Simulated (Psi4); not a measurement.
**Si₂H₅SCl: single-point calculation**

System: Si₂H₅SCl.
Method: r2SCAN/cc-pVDZ, RKS (Psi4 1.11).

The geometry comes from this level: PBE0-D4/def2-TZVP.

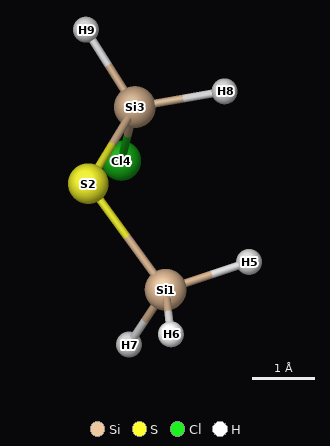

Fig. 1: The structure as given in the input (ball-and-stick view, seen at an oblique angle; atoms are numbered from 1 in the order of the input). Bond lengths as drawn: Cl–Si 2.06 Å, H–Si 1.48 Å and S–Si 2.12 to 2.15 Å.

**Input file (clh5ssi2.py)**
```python
import psi4

psi4.set_memory('1600 MB')
psi4.set_num_threads(1)
psi4.set_output_file('output.dat', False)

mol = psi4.geometry("""
0 1
Si    -0.689100     1.461900    -0.189600
S      0.903000     0.645000     0.996700
Si     0.710600    -1.377300     0.399000
Cl     0.941500    -1.605600    -1.630800
H     -1.802300     0.482300    -0.266900
H     -1.129300     2.695600     0.504100
H     -0.216500     1.790700    -1.554800
H     -0.630100    -1.908000     0.728800
H      1.786100    -2.126800     1.082400
units angstrom
symmetry c1
""")

psi4.set_options({
    'basis': 'cc-pVDZ',
    'scf_type': 'df',
    'diis_max_vecs': 4,
})

e_tot = psi4.energy("r2scan")
print('E =', round(e_tot, 9))
for k, v in sorted(psi4.core.scalar_variables().items()):
    print(f'{k:45s} {v:18.10f}')
```

Hardware: 1 thread of AMD EPYC (Zen 3), 64 GiB of memory available, shared host.

Run as:
```bash
python clh5ssi2.py
```

**What the program printed**
```
Psi4 1.11 release

   => Loading Basis Set <=

    Name: CC-PVDZ
    Role: ORBITAL
    Keyword: BASIS

         ---------------------------------------------------------
                                   SCF
                              RKS Reference
                        1 Threads,   1525 MiB Core
         ---------------------------------------------------------

  ==> Geometry <==

    Molecular point group: c1
    Full point group: C1

    Geometry (in Angstrom), charge = 0, multiplicity = 1:

       Center              X                  Y                   Z               Mass
    ------------   -----------------  -----------------  -----------------  -----------------
         SI          -1.161123206979     1.713717918732    -0.042611512545    27.976926534650
         S            0.430976793021     0.896817918732     1.143688487455    31.972071174400
         SI           0.238576793021    -1.125482081268     0.545988487455    27.976926534650
         CL           0.469476793021    -1.353782081268    -1.483811512545    34.968852682000
         H           -2.274323206979     0.734117918732    -0.119911512545     1.007825032230
         H           -1.601323206979     2.947417918732     0.651088487455     1.007825032230
         H           -0.688523206979     2.042517918732    -1.407811512545     1.007825032230
         H           -1.102123206979    -1.656182081268     0.875788487455     1.007825032230
         H            1.314076793021    -1.874982081268     1.229388487455     1.007825032230

  Running in c1 symmetry.

  Rotational constants: A =      0.13150  B =      0.05322  C =      0.04196 [cm^-1]
  Rotational constants: A =   3942.27201  B =   1595.39121  C =   1258.00872 [MHz]
  Nuclear repulsion =  343.223135545034722

  Charge       = 0
  Multiplicity = 1
  Electrons    = 66
  Nalpha       = 33
  Nbeta        = 33

  ==> Algorithm <==

  SCF Algorithm Type is DF.
  DIIS enabled.
  MOM disabled.
  Fractional occupation disabled.
  Guess Type is SAD.
  Energy threshold   = 1.00e-06
  Density threshold  = 1.00e-06
  Integral threshold = 1.00e-12

  ==> Primary Basis <==

  Basis Set: CC-PVDZ
    Blend: CC-PVDZ
    Number of shells: 47
    Number of basis functions: 97
    Number of Cartesian functions: 101
    Spherical Harmonics?: true
    Max angular momentum: 2

  ==> DFT Potential <==

   => LibXC <=

    Version 7.1.2

   => Composite Functional: R2SCAN <=

    r2SCAN Meta-GGA XC Functional  (0.1021/acs.jpclett.0c02405)

    Deriv               =              1
    GGA                 =           TRUE
    Meta                =           TRUE

    Exchange Hybrid     =          FALSE
    MP2 Hybrid          =          FALSE

   => Exchange Functionals <=

    1.0000   XC_MGGA_X_R2SCAN

   => Correlation Functionals <=

    1.0000   XC_MGGA_C_R2SCAN

   => LibXC Density Thresholds  <==

    XC_MGGA_C_R2SCAN:  1.00E-15
    XC_MGGA_X_R2SCAN:  1.00E-11

   => Molecular Quadrature <=

    Radial Scheme          =       TREUTLER
    Pruning Scheme         =           NONE
    Nuclear Scheme         =       TREUTLER

    Blocking Scheme        =         OCTREE
    BS radius alpha        =              1
    Pruning alpha          =              1
    Radial Points          =             75
    Spherical Points       =            302
    Total Points           =         191868
    Total Blocks           =           1495
    Max Points             =            256
    Max Functions          =             97
    Weights Tolerance      =       1.00E-15

   => Loading Basis Set <=

    Name: (CC-PVDZ AUX)
    Role: JKFIT
    Keyword: DF_BASIS_SCF

  ==> Integral Setup <==

  DFHelper Memory: AOs need 0.043 GiB; user supplied 0.043 GiB.
  SCF_SUBTYPE=INCORE selected. In-core MEM_DF algorithm will be used.
  Using in-core AOs.

  ==> MemDFJK: Density-Fitted J/K Matrices <==

    J tasked:                   Yes
    K tasked:                    No
    wK tasked:                   No
    Memory [MiB]:                44
    Algorithm:                 Core
    Schwarz Cutoff:           1E-12
    Mask sparsity (%):       0.9565
    Fitting Condition:        1E-10

   => Auxiliary Basis Set <=

  Basis Set: (CC-PVDZ AUX)
    Blend: CC-PVDZ-JKFIT
    Number of shells: 189
    Number of basis functions: 563
    Number of Cartesian functions: 645
    Spherical Harmonics?: true
    Max angular momentum: 3

  Cached 50.0% of DFT collocation blocks in 0.580 [GiB].

  Minimum eigenvalue in the overlap matrix is 8.7959866123E-03.
  Reciprocal condition number of the overlap matrix is 2.0571245016E-03.
    Using symmetric orthogonalization.

  ==> Pre-Iterations <==

  SCF Guess: Superposition of Atomic Densities via on-the-fly atomic UHF (no occupation information).

   -------------------------
    Irrep   Nso     Nmo
   -------------------------
     A         97      97
   -------------------------
    Total      97      97
   -------------------------

  ==> Iterations <==

                           Total Energy        Delta E     RMS |[F,P]|

   @DF-RKS iter SAD: -1440.15695732050472   -1.44016e+03   0.00000e+00
   @DF-RKS iter   1: -1440.28846556805706   -1.31508e-01   3.30551e-03 DIIS/ADIIS
   @DF-RKS iter   2: -1440.31452674898333   -2.60612e-02   2.72882e-03 DIIS/ADIIS
   @DF-RKS iter   3: -1440.35830636911828   -4.37796e-02   5.27938e-04 DIIS/ADIIS
   @DF-RKS iter   4: -1440.36013374579534   -1.82738e-03   1.35331e-04 DIIS/ADIIS
   @DF-RKS iter   5: -1440.36024449612637   -1.10750e-04   3.32430e-05 DIIS
   @DF-RKS iter   6: -1440.36025122044452   -6.72432e-06   1.14392e-05 DIIS
   @DF-RKS iter   7: -1440.36025209206559   -8.71621e-07   2.53749e-06 DIIS
   @DF-RKS iter   8: -1440.36025212533286   -3.32673e-08   1.32374e-06 DIIS
   @DF-RKS iter   9: -1440.36025213438825   -9.05538e-09   5.55528e-07 DIIS
  Energy and wave function converged.

  ==> Post-Iterations <==

   Electrons on quadrature grid:
      Ntotal   =   66.0000120552 ; deviation = 1.206e-05

    Orbital Energies [Eh]
    ---------------------

    Doubly Occupied:

       1A   -101.205760     2A    -88.554643     3A    -65.908226
       4A    -65.874600     5A     -9.370674     6A     -7.858980
       7A     -7.113183     8A     -7.107009     9A     -7.106657
      10A     -5.803975    11A     -5.802016    12A     -5.797362
      13A     -5.270783    14A     -5.241268    15A     -3.614955
      16A     -3.612595    17A     -3.610325    18A     -3.584982
      19A     -3.582026    20A     -3.581711    21A     -0.799684
      22A     -0.708133    23A     -0.526821    24A     -0.493420
      25A     -0.381865    26A     -0.378828    27A     -0.370457
      28A     -0.342955    29A     -0.328676    30A     -0.318956
      31A     -0.296984    32A     -0.290144    33A     -0.251862

    Virtual:

      34A     -0.020442    35A     -0.015875    36A     -0.003230
      37A      0.011520    38A      0.036201    39A      0.047530
      40A      0.058329    41A      0.086933    42A      0.203711
      43A      0.210323    44A      0.239643    45A      0.250507
      46A      0.253716    47A      0.259823    48A      0.277776
      49A      0.282605    50A      0.301761    51A      0.318218
      52A      0.351643    53A      0.381487    54A      0.417302
      55A      0.420885    56A      0.447852    57A      0.458773
      58A      0.474909    59A      0.511633    60A      0.533768
      61A      0.556159    62A      0.592605    63A      0.609576
      64A      0.632506    65A      0.636065    66A      0.669564
      67A      0.676221    68A      0.710034    69A      0.726330
      70A      0.747590    71A      0.751778    72A      0.775946
      73A      0.813871    74A      0.819936    75A      0.850179
      76A      0.860427    77A      0.875044    78A      0.905562
      79A      0.967669    80A      1.103257    81A      1.147370
      82A      1.209787    83A      1.277506    84A      1.347562
      85A      1.404464    86A      1.424643    87A      1.487181
      88A      1.516655    89A      1.531060    90A      1.631984
      91A      1.646751    92A      1.665912    93A      1.872655
      94A      1.910357    95A      1.998828    96A      2.007121
      97A      2.034690

    Final Occupation by Irrep:
              A
    DOCC [    33 ]
    NA   [    33 ]
    NB   [    33 ]

  @DF-RKS Final Energy: -1440.36025213438825

   => Energetics <=

    Nuclear Repulsion Energy =            343.2231355450347223
    One-Electron Energy =               -2674.9805698274344650
    Two-Electron Energy =                 989.0044088321067193
    DFT Exchange-Correlation Energy =     -97.6072266840953233
    Empirical Dispersion Energy =           0.0000000000000000
    VV10 Nonlocal Energy =                  0.0000000000000000
    Total Energy =                      -1440.3602521343882472

Computation Completed

Properties will be evaluated at   0.000000,   0.000000,   0.000000 [a0]

Properties computed using the SCF density matrix

 Multipole Moments:

 ------------------------------------------------------------------------------------
     Multipole            Electronic (a.u.)      Nuclear  (a.u.)        Total (a.u.)
 ------------------------------------------------------------------------------------

 L = 1.  Multiply by 2.5417464519 to convert [e a0] to [Debye]
 Dipole X            :          4.1466328           -4.5185840           -0.3719512
 Dipole Y            :         -3.2861874            3.3315543            0.0453670
 Dipole Z            :         -2.3542344            2.5512062            0.1969717
 Magnitude           :                                                    0.4233246

 ------------------------------------------------------------------------------------

	total time  =         35 seconds =       0.58 minutes
```

**Standard output**
```
E = -1440.360252134
CURRENT ENERGY                                  -1440.3602521344
CURRENT REFERENCE ENERGY                        -1440.3602521344
DD SOLVATION ENERGY                                 0.0000000000
DFT FUNCTIONAL TOTAL ENERGY                     -1440.3602521344
DFT TOTAL ENERGY                                -1440.3602521344
DFT VV10 ENERGY                                     0.0000000000
DFT XC ENERGY                                     -97.6072266841
GRID ELECTRONS ALPHA                               33.0000060276
GRID ELECTRONS BETA                                33.0000060276
GRID ELECTRONS TOTAL                               66.0000120552
NUCLEAR REPULSION ENERGY                          343.2231355450
ONE-ELECTRON ENERGY                             -2674.9805698274
PCM POLARIZATION ENERGY                             0.0000000000
PE ENERGY                                           0.0000000000
SCF ITERATION ENERGY                            -1440.3602521344
SCF ITERATIONS                                      9.0000000000
SCF TOTAL ENERGY                                -1440.3602521344
TWO-ELECTRON ENERGY                               989.0044088321
XC GRID RADIAL POINTS                              75.0000000000
XC GRID SPHERICAL POINTS                          302.0000000000
XC GRID TOTAL POINTS                           191868.0000000000
```

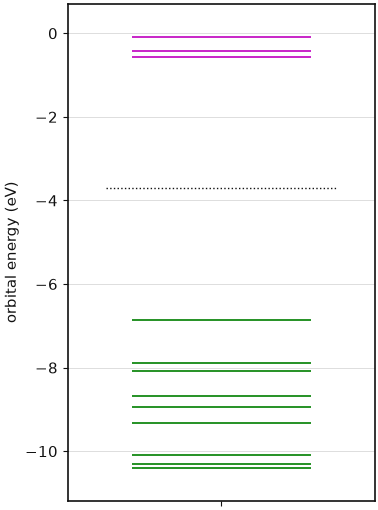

Fig. 2: Orbital energies near the frontier; the dotted line parts filled from empty levels, and levels within 0.02 eV of each other stand side by side. Highest filled −6.85 eV, lowest empty −0.56 eV, 6.29 eV apart.

**Key numbers**

```csv
quantity,value
outcome,converged
total energy,−1440.360252 hartree
basis functions,97
HOMO,−6.85 eV
LUMO,−0.56 eV
dipole moment,1.08 D
wall time,39 s
peak memory,0.86 GiB
```
